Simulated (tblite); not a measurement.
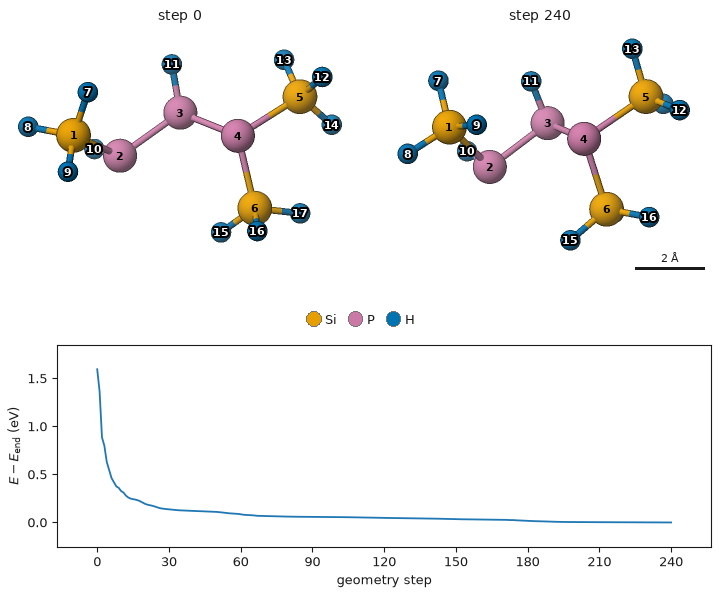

First and last geometry of a relaxation of Si3P3H11, with the history of the run. The picture is a ball-and-stick view, seen face on.

The calculation used GFN2-xTB geometry optimisation, gas phase in tblite 0.8.0. 

**Read the history and describe the run.**

It converged. H9 moves most after the best rigid fit: 1.98 Å. By element the largest moves are H 1.98 Å, Si 0.59 Å, P 0.50 Å. Near-neighbour distances that change, for instance: P2–H10 1.444 → 1.389 Å, P4–Si6 2.193 → 2.245 Å, P3–H11 1.438 → 1.396 Å, Si6–H16 1.496 → 1.464 Å. Among the angles between lasting bonds that change: P4–P3–H11 114.1° → 94.3°, P3–P4–Si6 114.2° → 96.8°, P2–P3–P4 114.6° → 97.5°. Among other motions, groups turn about P4–Si6 by about 70°, Si1–P2 by about 60°, P4–Si5 by about 50°. Over 240 geometry steps the energy falls by 1.595 eV.

Time and hardware: the GFN2-xTB geometry optimisation behind this (17 atoms in its input) needed 2.7 s of wall time on one thread of Arm Neoverse V1, with a peak memory of 0.18 GiB. The host was shared with other jobs, which can slow a run.
